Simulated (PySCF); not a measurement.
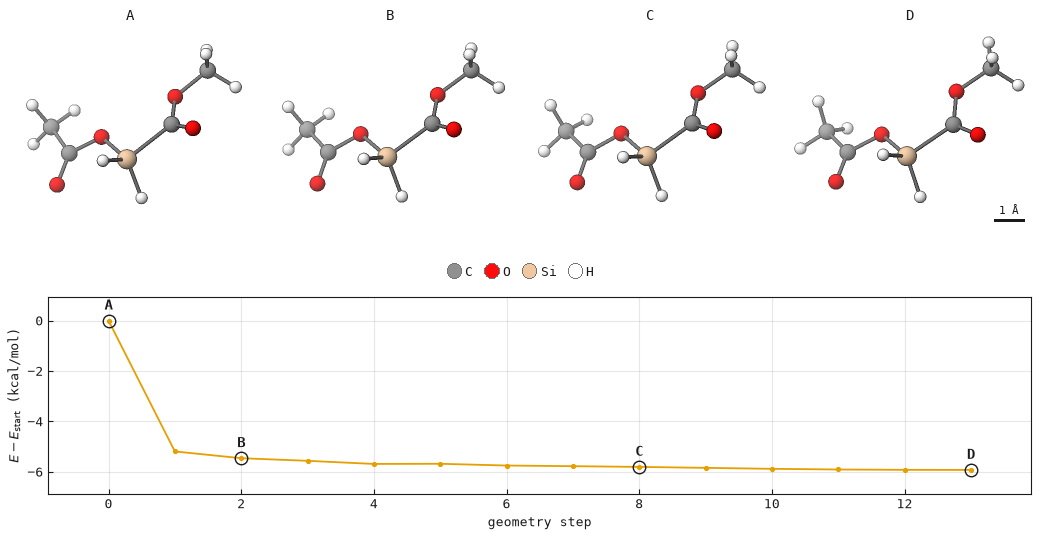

Frames of a relaxation of C4H8O4Si, marked on the history of the run. Style: ball-and-stick. Shown from a free direction.

The start comes from GFN2-xTB. Its atoms were then displaced at random by about 0.01 Å.

All numbers below come from PySCF 2.14.0, density-fitted response routines, PBE0-D3(BJ)/def2-SVP geometry optimisation, gas phase. 

Question: What happens along the run?

Answer: An H atom moves most after the best rigid fit: 0.77 Å. Largest moves by element: H 0.77 Å, O 0.34 Å, C 0.28 Å, Si 0.16 Å. Among the contacts that change: O–Si 1.648 → 1.713 Å, C–O 1.164 → 1.207 Å, H–Si 1.451 → 1.483 Å, C–H 1.065 → 1.096 Å. Among the angles between lasting bonds that change: Si–O–C 123.2° → 115.8°, O–C–Si 113.0° → 116.5°, O–C–H 109.1° → 106.2°. Over 13 geometry steps the energy falls by 5.92 kcal/mol. The run took 2.6 min on 1 thread of Arm Neoverse V2, on a shared host. From step 0 to 2: an H atom moves most (0.29 Å), energy −5.46 kcal/mol. From step 2 to 8: an H atom moves most (0.24 Å), energy −0.35 kcal/mol. From step 8 to 13: an H atom moves most (0.32 Å), energy −0.12 kcal/mol.

```
step  E − E(0), kcal/mol
   0                0.00
   1               -5.19
   2               -5.46
   3               -5.56
   4               -5.69
   5               -5.68
   6               -5.75
   7               -5.78
   8               -5.80
   9               -5.84
  10               -5.88
  11               -5.91
  12               -5.92
  13               -5.92
```
